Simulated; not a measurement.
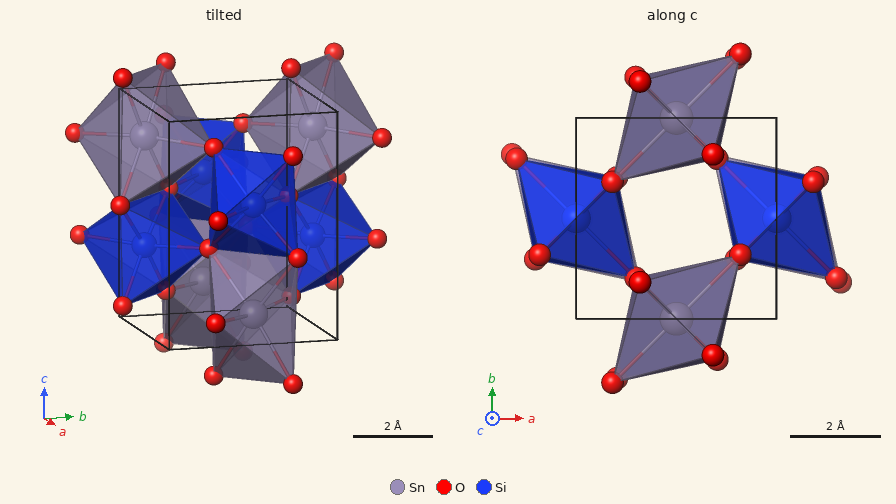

A polyhedral rendering, viewed slightly off an axis and along the c axis. The parallelepiped is the conventional unit cell. Some atoms of the next cells are drawn as well.

SiSnO4, space group P-42_1m (No. 113), a = 4.46 Å, b = 4.46 Å, c = 5.91 Å, α = 90.00°, β = 90.00°, γ = 90.00°.

All computed values are from the program, difference of finished runs, DFT, HSE06, plane waves, PAW. Settings: plane waves up to 420 eV.

What is the band gap, if any?

Answer. An insulator at this level, with a gap of 4.04 eV.

Starting structure: a structure type filled with these elements by a generator (whether the compound takes this form wasn't checked). Earlier steps of the study may have refined or changed the cell and positions. The program was used for an electronic-structure calculation on it.
